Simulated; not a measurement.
# Ga2Se2 bilayer (AA') in a perpendicular field, part 2 of 4

Aim: how the Ga2Se2 bilayer (AA') screens a field along its normal, and what the field does to its bands. A positive field points along +c.

Plane-wave DFT, PBE-D3(BJ), built-in PAW (the session's first sound run).

So far. Step 2 (Relaxing the slab): The lattice constant a goes from 3.822 to 3.770 Å.

**3. Atoms held, field 0**

A sawtooth potential applies the field, turning back in the middle of the vacuum. With the dipole correction the typed value is the field outside the slab. The induced dipole is small, so the SCF threshold is tight.

The cell differs from the one that the last finished run ended in (c 48.276 → 30.801 Å).

The input, input.yaml:

```yaml
crystal:
  lattice:
    - [3.7698586711, 0.0, 0.0]
    - [-1.8849293355, 3.2647933778, 0.0]
    - [0.0, 0.0, 30.8009422247]
  atoms:
    - { symbol: Se, position: [0.3333333333, 0.6666666667, 0.2921988533] }
    - { symbol: Ga, position: [0.0, 0.0, 0.3305481336] }
    - { symbol: Ga, position: [0.0, 0.0, 0.4099257479] }
    - { symbol: Se, position: [0.3333333333, 0.6666666667, 0.4481989837] }
    - { symbol: Se, position: [0.0, 0.0, 0.5518010163] }
    - { symbol: Ga, position: [0.3333333333, 0.6666666667, 0.5900742521] }
    - { symbol: Ga, position: [0.3333333333, 0.6666666667, 0.6694518664] }
    - { symbol: Se, position: [0.0, 0.0, 0.7078011467] }
kpoints:
  mp_grid: { grid: [12, 12, 1] }
  band_path:
    path: [[0, 0, 0], [0.5, 0, 0], [0.33333333, 0.33333333, 0], [0, 0, 0]]
    npoints: 16
hamiltonian:
  xc: pbe
  dispersion: d3bj
scf:
  occupations: { method: fermi_dirac, width: 0.02585 }
  convergence: { dr2_threshold: 1.0e-10 }
efield:
  axis: 3
  dipole_correction: true
  ramp_position: 0.97
  ramp_width: 0.06
  amplitude: 0
output:
  dos: { projected: true, e_range: [-6, 5] }
  bader: true
  write_potential: true
  write_density: true
  volumetric_format: npy
  elf: true
```

Started as:

```bash
dft run input.yaml --threads 8 --pin off --max-ram 12288MiB --backend cpu --events-out ev --progress --plain --runs-dir out
```

Numbers of over 12 decimals in the logs are rounded to 6 here.

The log of the run:

```text
[...]
Crystal: 8 atoms, lattice volume = 379.092 Å³
Basis set: ecut = 420 eV, 7399 PW (Γ)
Bands: 70, of which v1, the nominal top of the filled ones, is band 58 counted from 1 (57 counted from 0)
Symmetry: 6 space group operations
k-points: 19 of 144 (time reversal used)
[...]
SCF iter   1: F=—  HF=-37015.118537 eV  |F-HF|=—  |Δ(HF+E_count)|=         —  Δρ=1.35e-3  dr2=1.91e-2  ethr=1.77e-3  p=0.000 e·Å  D=1.75e-13 V/Å  ΔV_dip=-0.00 eV  dr2_dipole=2.89e-8  V_vac-E_F(+/−)=4.81/4.81 eV  ⟨swp⟩=7.3  Hψ=5258  notcnv=0  defer=4
efield: sawtooth ramp at fractional position 0.9700 (set: `efield.ramp_position`, or a place that a band, a saddle search or an elastic batch's reference lends), width 0.0600; the density the first Hamiltonian is built on has a dipole p = 0.000 e·Å; the dipole correction subtracts the counter field D = 1.75e-13 V/Å, which shifts the + side's vacuum level by -0.00 eV against the − side's; the planar-averaged density in the ramp window peaks in size at 1.2e-5 e/Å³
[...]
SCF iter   2: F=—  HF=-37015.114621 eV  |F-HF|=—  |Δ(HF+E_count)|=   3.92e-3  Δρ=9.51e-4  dr2=1.72e-2  ethr=1.64e-5  p=0.000 e·Å  D=3.79e-5 V/Å  ΔV_dip=-0.00 eV  dr2_dipole=1.17e-7  V_vac-E_F(+/−)=4.65/4.65 eV  ⟨swp⟩=2.1  Hψ=2347  notcnv=0  defer=144
[...]
SCF iter  12: F=-37015.112887 eV  HF=-37015.112887 eV  |F-HF|=7.28e-12  |Δ(HF+E_count)|=  5.31e-10  Δρ=8.53e-8  dr2=5.77e-11  ethr=1.00e-12  p=-0.000 e·Å  D=-5.30e-7 V/Å  ΔV_dip=0.00 eV  dr2_dipole=2.42e-11  V_vac-E_F(+/−)=4.68/4.68 eV  ⟨swp⟩=9.7  Hψ=5450  notcnv=0
SCF 1 converged in 12 iterations: F = -37015.112887 eV  dr2 = 5.77e-11
[...]
NSCF: frozen V_eff on 49 k-points
efield: sawtooth ramp at fractional position 0.9700 (kept from the solve that this one continues, or follows in the run), width 0.0600; the density the first Hamiltonian is built on has a dipole p = -0.000 e·Å; the dipole correction subtracts the counter field D = -5.30e-7 V/Å, which shifts the + side's vacuum level by +0.00 eV against the − side's; the planar-averaged density in the ramp window peaks in size at 1.1e-5 e/Å³
WARN: The output density's exchange-correlation potential varies sharply where the density is thin. Do not read a vacuum level from v_tot or v_xc, or from such a field of the output density. On a cell that repeats whose density bears no net charge and no dipole along the vacuum's axis use v_es (v_loc + v_h of the components); under efield.dipole_correction with no amplitude use v_es + v_field, which holds any externa [...]
SCF converged after 12 iterations
Free energy (F): -37015.112887 eV
[...]
Internal energy: -37015.112887 eV  (E = F + TS)
E sigma→0 (E₀):  -37015.112887 eV
Fermi energy:    1.723088 eV
Dipole field:    D = 0.000004 V/Å  (p = 0.000009 e·Å, saw-weighted, corrected)
Work function:   Φ+ = 4.6776 eV   Φ− = 4.6777 eV
Levels:          The Fermi level and band energies are counted from a zero that moves with the ramp; work functions are not
[...]
--- Band table (eV; the first three rows and the last of 19) ---
  k-point 0: bands = [... 54 lower, 0.1366, 0.1851, 0.1851, 0.8826, 2.4614, 3.0048, 3.5613, 3.6207, ... 8 higher]
  k-point 1: bands = [... 54 lower, 0.0289, 0.0848, 0.3251, 0.9322, 2.9774, 3.3760, 3.9913, 4.0579, ... 8 higher]
  k-point 2: bands = [... 54 lower, -0.2382, -0.1688, 0.3837, 0.8445, 3.6161, 3.7578, 3.9003, 4.0876, ... 8 higher]
  k-point 18: bands = [... 54 lower, -1.0580, -1.0580, -0.7201, -0.7201, 2.9870, 3.2974, 3.9222, 3.9222, ... 8 higher]
--- Bader charges: 8 sites ---
  site symbol  charge [e]  shift [e]
     0     Se     -0.6698     0.0006
     1     Ga      0.6698     0.0006
     2     Ga      0.6677     0.0006
     3     Se     -0.6677     0.0006
     4     Se     -0.6678     0.0006
     5     Ga      0.6678     0.0006
     6     Ga      0.6698     0.0006
     7     Se     -0.6698     0.0006
  estimated error of the sums over rays = 2.8e-4 e
```

Run time: 27 s. Hardware: 8 threads of Arm Neoverse V2, shared host; peak memory 2 GiB; 3.6 min of CPU time.

Reading the cycles: dr2 is the Hartree energy of the density residual (eV), the measure of convergence; HF is the Harris–Foulkes estimate of the energy, which meets the free energy F at convergence.

This step gave:

- gap on the k-mesh: 1.529 eV
- dipole along the normal: 8.96e-6 e·Å
- gap along the path: 1.530 eV
- smallest direct gap along the path: 1.579 eV
- ionisation energy, upper face: 5.469 eV
- electron affinity, upper face: 3.939 eV
- gap, the smaller of path and mesh: 1.529 eV

The electron's electrostatic potential energy less the Fermi level oscillates, so the rows of the table below give means over windows of 2 Å about each position, cut where the curve ends. Its maxima inside the range that stand out by 2 % of the span (Å: eV): 11.4: -2.04, 15.4: 0.924, 19.4: -2.04. Its minima: 9.6: -4.21, 13.3: -4.23, 17.5: -4.23, 21.2: -4.21.

Running mean over a fixed 2.7 Å (it still follows the layers) of the planar mean; the ramp of the sawtooth is left out. The electron's electrostatic potential energy less the Fermi level by z; means over each step:

| z (Å) | electron's electrostatic potential energy less the Fermi level (eV) |
| --- | --- |
| 4 | 4.68 |
| 6 | 4.54 |
| 8 | 0.626 |
| 10 | -3.43 |
| 12 | -2.73 |
| 14 | -2.22 |
| 16 | -0.312 |
| 18 | -3.45 |
| 20 | -2.73 |
| 22 | -2.04 |
| 24 | 3.78 |
| 26 | 4.67 |

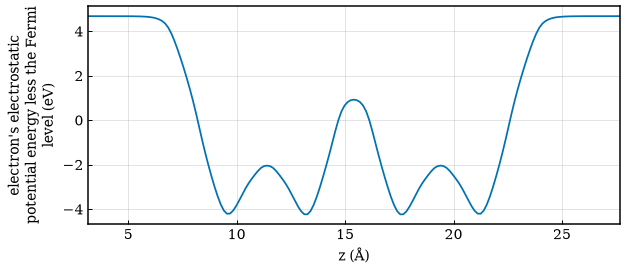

Electron's electrostatic potential energy less the Fermi level against z.

The density of states has structure finer than the step of the table below, so its rows give means over 0.5 eV, whole bins alone (the curve runs from -6 to 2.71 eV). Peaks (eV: height): -4.79: 11.7, -4.43: 11.2, -2.75: 11.4, -2.64: 21.5, -2.42: 11.9, -1.34: 13.4, 2.05: 10.00.

The density of states by energy, zero at the Fermi level of the run, which the smearing sets inside the gap; means over each step:

| energy (eV) | density of states (states/eV a cell) |
| --- | --- |
| -5.5 | 0.957 |
| -5.0 | 1.85 |
| -4.5 | 4.75 |
| -4.0 | 4.06 |
| -3.5 | 6.33 |
| -3.0 | 7.72 |
| -2.5 | 8.73 |
| -2.0 | 4.73 |
| -1.5 | 3.32 |
| -1.0 | 0.994 |
| -0.5 | 0 |
| 0.0 | 0 |
| 0.5 | 7.3e-5 |
| 1.0 | 0.802 |
| 1.5 | 5.20 |
| 2.0 | 7.64 |

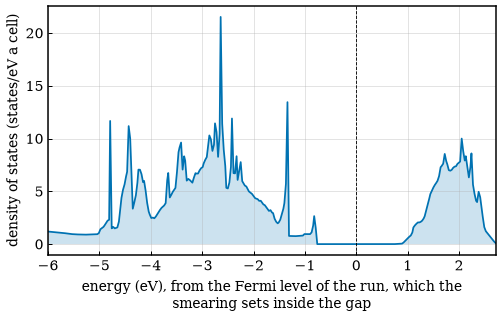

Density of states against energy.

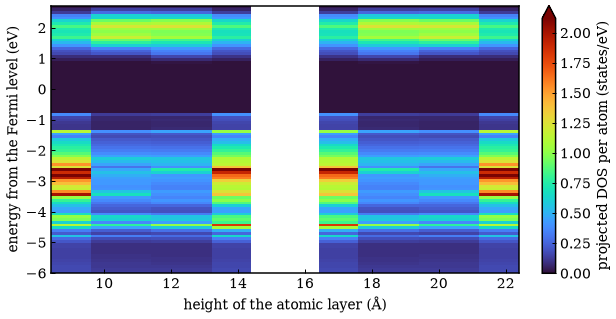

Projected DOS per atom over height of the atomic layer and energy from the Fermi level. Layers: Se Ga Ga Se Se Ga Ga Se from below.

Electronic bands along the path, in eV, zero at the Fermi level of the run, which the smearing sets inside the gap:

| point | band 55 | band 56 | band 57 | band 58 | band 59 | band 60 | band 61 | band 62 |
| --- | --- | --- | --- | --- | --- | --- | --- | --- |
| Γ | -1.59 | -1.54 | -1.54 | -0.84 | 0.74 | 1.28 | 1.84 | 1.90 |
| M | -2.74 | -2.72 | -2.59 | -2.32 | 0.90 | 1.08 | 1.32 | 1.37 |
| K | -2.78 | -2.78 | -2.44 | -2.44 | 1.26 | 1.57 | 2.20 | 2.20 |
| Γ | -1.59 | -1.54 | -1.54 | -0.84 | 0.74 | 1.28 | 1.84 | 1.90 |

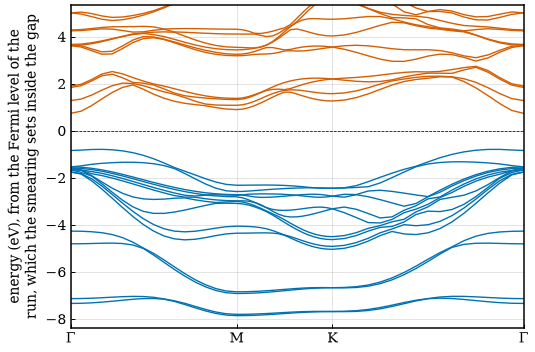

Electronic bands along the path; lines of filled and empty bands in two colours.

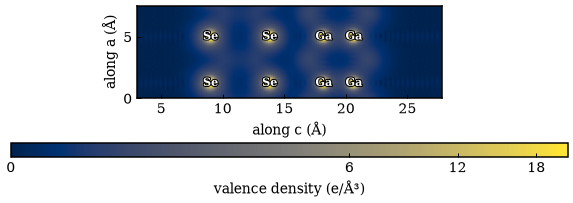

Valence density in the ca plane at fractional y = 0.667, with atoms of Se and Ga within 0.2 Å of it. It is the smooth field of the valence electrons, not physical close to the nuclei. The colour scale is stretched toward low values. The far vacuum is left out of the map.

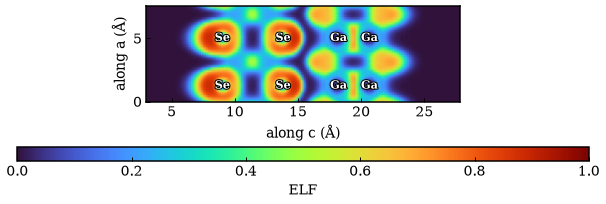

ELF in the ca plane at fractional y = 0.667, with atoms of Se and Ga within 0.2 Å of it. It is the smooth field of the valence electrons, not physical close to the nuclei. The far vacuum is left out of the map.

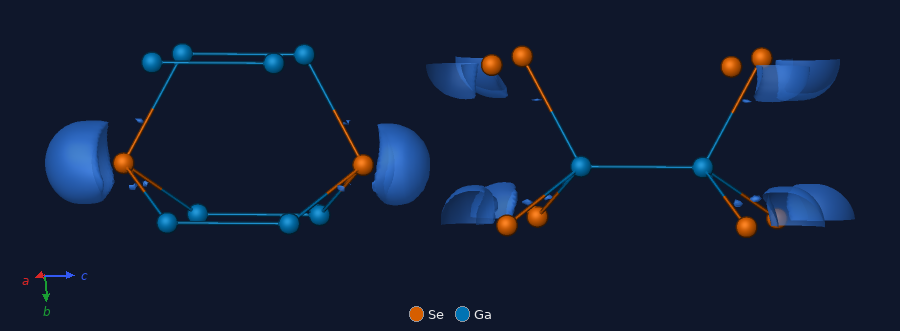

Surface of ELF = 0.81. Bonds to atoms that aren't drawn are left out.

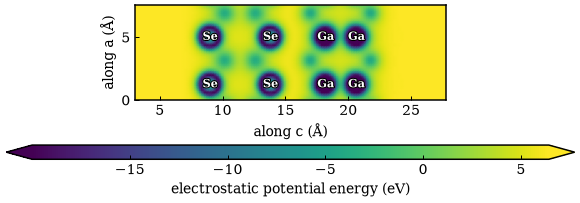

Electrostatic potential energy in the ca plane at fractional y = 0.667, with atoms of Se and Ga within 0.2 Å of it. With pseudopotentials it is smooth inside the atoms' cores, unlike the true potential. The far vacuum is left out of the map.

The gap is 1.53 eV, with the valence edge 5.47 eV and the conduction edge 3.94 eV under the upper vacuum level.

**4. Atoms held, field 0.1 V/Å**

input.yaml, as its differences from that of step 3:

```diff
@@ -30,6 +30,4 @@
   ramp_width: 0.06
-  amplitude: 0
+  amplitude: 0.1
 output:
-  dos: { projected: true, e_range: [-6, 5] }
-  bader: true
   write_potential: true
@@ -37,2 +35 @@
   volumetric_format: npy
-  elf: true
```

The log of the run:

```text
[...]
Crystal: 8 atoms, lattice volume = 379.092 Å³
Basis set: ecut = 420 eV, 7399 PW (Γ)
Bands: 70, of which v1, the nominal top of the filled ones, is band 58 counted from 1 (57 counted from 0)
Symmetry: 6 space group operations
k-points: 19 of 144 (time reversal used)
[...]
k-point 0: bands = [... 54 lower, 0.1229, 0.2278, 0.2278, 0.8862, 2.4548, 3.0100, 3.5260, 3.6564, ... 8 higher]
  k-point 1: bands = [... 54 lower, 0.0146, 0.1244, 0.3204, 0.9370, 2.9676, 3.3842, 3.9566, 4.0926, ... 8 higher]
  k-point 2: bands = [... 54 lower, -0.2546, -0.1338, 0.3764, 0.8514, 3.5944, 3.7681, 3.8936, 4.1033, ... 8 higher]
  k-point 18: bands = [... 54 lower, -1.0671, -1.0648, -0.7241, -0.6967, 2.9753, 3.3080, 3.8641, 3.9786, ... 8 higher]
[key lines of the parts left out:]
SCF converged after 15 iterations
Free energy (F): -37015.117508 eV
Fermi energy:    1.722324 eV
Dipole field:    D = 0.044115 V/Å  (p = 0.092421 e·Å, saw-weighted, corrected)
```

Run time: 19 s. Hardware: 8 threads; peak memory 1.8 GiB.

The dipole is 0.0924 e·Å, and the gap 1.518 eV.

**5. Atoms held, field -0.1 V/Å**

input.yaml, as its differences from that of step 4:

```diff
@@ -30,3 +30,3 @@
   ramp_width: 0.06
-  amplitude: 0.1
+  amplitude: -0.1
 output:
```

The log of the run:

```text
[...]
Crystal: 8 atoms, lattice volume = 379.092 Å³
Basis set: ecut = 420 eV, 7399 PW (Γ)
Bands: 70, of which v1, the nominal top of the filled ones, is band 58 counted from 1 (57 counted from 0)
Symmetry: 6 space group operations
k-points: 19 of 144 (time reversal used)
[...]
k-point 0: bands = [... 54 lower, 0.1229, 0.2278, 0.2278, 0.8862, 2.4548, 3.0100, 3.5260, 3.6564, ... 8 higher]
  k-point 1: bands = [... 54 lower, 0.0146, 0.1244, 0.3204, 0.9370, 2.9676, 3.3842, 3.9566, 4.0926, ... 8 higher]
  k-point 2: bands = [... 54 lower, -0.2546, -0.1338, 0.3764, 0.8514, 3.5944, 3.7681, 3.8936, 4.1033, ... 8 higher]
  k-point 18: bands = [... 54 lower, -1.0671, -1.0648, -0.7241, -0.6967, 2.9753, 3.3080, 3.8641, 3.9786, ... 8 higher]
[key lines of the parts left out:]
SCF converged after 15 iterations
Free energy (F): -37015.117508 eV
Fermi energy:    1.722324 eV
Dipole field:    D = -0.044115 V/Å  (p = -0.092421 e·Å, saw-weighted, corrected)
```

Wall time 19 s (8 threads); peak memory 1.8 GiB.

The dipole is -0.0924 e·Å, and the gap 1.518 eV.

**6. Atoms held, field 0.5 V/Å**

input.yaml, as its differences from that of step 5:

```diff
@@ -30,3 +30,3 @@
   ramp_width: 0.06
-  amplitude: -0.1
+  amplitude: 0.5
 output:
```

The log of the run:

```text
[...]
Crystal: 8 atoms, lattice volume = 379.092 Å³
Basis set: ecut = 420 eV, 7399 PW (Γ)
Bands: 70, of which v1, the nominal top of the filled ones, is band 58 counted from 1 (57 counted from 0)
Symmetry: 6 space group operations
k-points: 19 of 144 (time reversal used)
[...]
k-point 0: bands = [... 54 lower, 0.2651, 0.5001, 0.5001, 0.9582, 2.3252, 3.0917, 3.3197, 3.8805, ... 8 higher]
  k-point 1: bands = [... 54 lower, 0.1515, 0.2346, 0.3923, 1.0310, 2.7943, 3.5087, 3.7352, 4.2105, ... 8 higher]
  k-point 2: bands = [... 54 lower, -0.1313, 0.1253, 0.2436, 0.9757, 3.3507, 3.6399, 4.0123, 4.2944, ... 8 higher]
  k-point 18: bands = [... 54 lower, -1.2267, -1.1113, -0.6031, -0.5029, 2.7944, 3.4628, 3.6203, 4.1792, ... 8 higher]
[key lines of the parts left out:]
SCF converged after 17 iterations
Free energy (F): -37015.228512 eV
Fermi energy:    1.707628 eV
Dipole field:    D = 0.220984 V/Å  (p = 0.462961 e·Å, saw-weighted, corrected)
```

The job ended after 21 s (8 threads; peak memory 1.8 GiB).

The dipole is 0.463 e·Å, and the gap 1.290 eV.

**7. Single point, field -0.3 V/Å**

input.yaml, as its differences from that of step 6:

```diff
@@ -30,4 +30,6 @@
   ramp_width: 0.06
-  amplitude: 0.5
+  amplitude: -0.3
 output:
+  dos: { projected: true, e_range: [-6, 5] }
+  bader: true
   write_potential: true
@@ -35 +37,2 @@
   volumetric_format: npy
+  elf: true
```

The log of the run:

```text
[...]
Crystal: 8 atoms, lattice volume = 379.092 Å³
Basis set: ecut = 420 eV, 7399 PW (Γ)
Bands: 70, of which v1, the nominal top of the filled ones, is band 58 counted from 1 (57 counted from 0)
Symmetry: 6 space group operations
k-points: 19 of 144 (time reversal used)
[...]
--- Bader charges: 8 sites ---
  site symbol  charge [e]  shift [e]
     0     Se     -0.6514     0.0006
     1     Ga      0.6736     0.0006
     2     Ga      0.6642     0.0007
     3     Se     -0.6796     0.0007
     4     Se     -0.6557     0.0006
     5     Ga      0.6711     0.0006
     6     Ga      0.6658     0.0007
     7     Se     -0.6881     0.0006
  estimated error of the sums over rays = 2.8e-4 e
[key lines of the parts left out:]
SCF converged after 15 iterations
Free energy (F): -37015.154487 eV
Fermi energy:    1.716857 eV
Dipole field:    D = -0.132422 V/Å  (p = -0.277423 e·Å, saw-weighted, corrected)
```

Wall time 30 s (8 threads); peak memory 2 GiB.

The dipole is -0.277 e·Å, and the gap 1.433 eV.

**8. Response, atoms held**

This step: plane-wave DFT, PBE-D3(BJ), built-in PAW; response to a field along the normal, atoms held.

The dipoles give the slope, and the difference of two potentials shows where the field is screened.

Numbers from this step:

```
equivalent conductor thickness p/(ε₀AE) : 13.59 Å
distance between the outer atoms        : 12.80 Å
```

Dipole of the cell against applied field:

| applied field (V/Å) | dipole of the cell (e·Å) |
| --- | --- |
| -0.300 | -0.277 |
| -0.100 | -0.0924 |
| 0.000 | 9.0e-6 |
| 0.100 | 0.0924 |
| 0.500 | 0.463 |

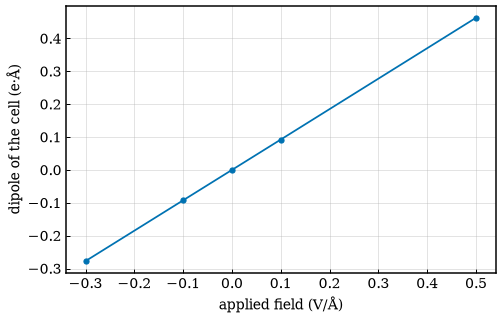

Dipole of the cell against applied field.

Local field over the applied field, running mean. From the potentials at -0.1 and 0.1 V/Å; running mean over 2.5 Å. The local field over applied field by z:

| z (Å) | local field over applied field |
| --- | --- |
| 5 | 0.995 |
| 6 | 0.962 |
| 7 | 0.793 |
| 8 | 0.454 |
| 9 | 0.145 |
| 10 | 0.0687 |
| 11 | 0.0968 |
| 12 | 0.0865 |
| 13 | 0.0678 |
| 14 | 0.156 |
| 15 | 0.316 |
| 16 | 0.296 |
| 17 | 0.123 |
| 18 | 0.0659 |
| 19 | 0.0969 |
| 20 | 0.0865 |
| 21 | 0.0716 |
| 22 | 0.192 |
| 23 | 0.526 |
| 24 | 0.844 |
| 25 | 0.974 |
| 26 | 0.997 |

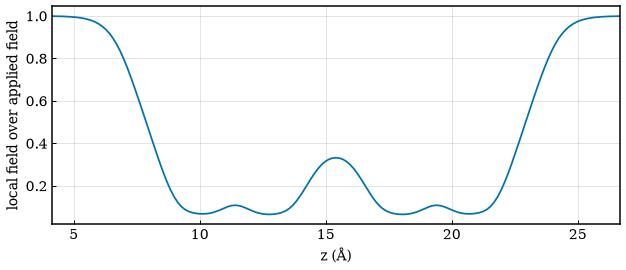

Local field over applied field, plotted against z.

The induced electron density oscillates, so the rows of the table below give means over windows of 2 Å about each position, cut where the curve ends. Its maxima inside the range that stand out by 2 % of the span (Å: e/Å³ per V/Å): 8.0: 0.00353, 11.0: 6.8e-4, 12.5: 0.00127, 16.1: 0.00245, 19.0: 6.4e-4, 20.5: 0.00134. Its minima: 10.3: -0.00134, 11.8: -6.4e-4, 14.7: -0.00245, 18.3: -0.00127, 19.8: -6.7e-4, 22.8: -0.00353.

Electrons, planar mean, per unit field. Induced electron density against z; means over each step:

| z (Å) | induced electron density (e/Å³ per V/Å) |
| --- | --- |
| 6 | 3.2e-4 |
| 8 | 0.00228 |
| 10 | -1.4e-4 |
| 12 | 2.8e-4 |
| 14 | -0.00116 |
| 16 | 0.00105 |
| 18 | -1.6e-4 |
| 20 | 2.8e-4 |
| 22 | -0.00151 |
| 24 | -0.00120 |
| 26 | -3.3e-5 |

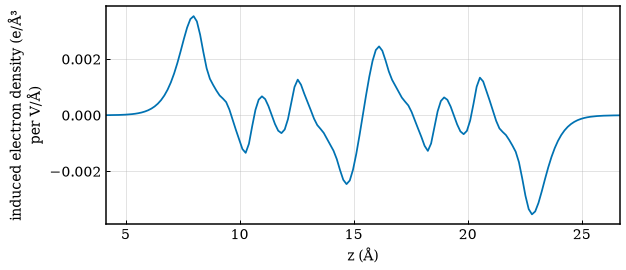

Induced electron density, plotted against z.

The smaller of the gaps on the path and on the k-mesh, counted as 0 under 0.03 eV. Table of gap by applied field:

| applied field (V/Å) | gap (eV) |
| --- | --- |
| -0.300 | 1.43 |
| -0.100 | 1.52 |
| 0.000 | 1.53 |
| 0.100 | 1.52 |
| 0.500 | 1.29 |

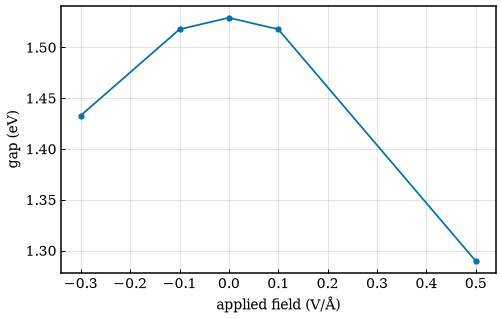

Gap, plotted against applied field.

By hand: between -0.1 and 0.1 V/Å the dipole changes by 0.1848 e·Å, a slope of 0.9242 e·Å²/V. A perfect conductor of thickness t has p = ε₀AEt, so t = 180.95 × 0.9242 / 12.308 = 13.59 Å (e/ε₀ = 180.95 V·Å, A in Å²).

The induced dipole is that of a conductor 13.59 Å thick.

[end of part 2 of 4]

[Logs are printed without paths, hosts, clocks, repeated set-up lines and the standing remarks that a program may print on its own settings, such as how far it seeks lower states.]

[Hosts, paths, dates, database ids (printed as entryN), source tags and the programs' standing remarks are cut or masked in the printed files.]

[Maps of the electrostatic potential energy from the program leave out the sawtooth potential of an applied field or a dipole correction, so their vacuum need not be flat; planar profiles and work functions include it.]
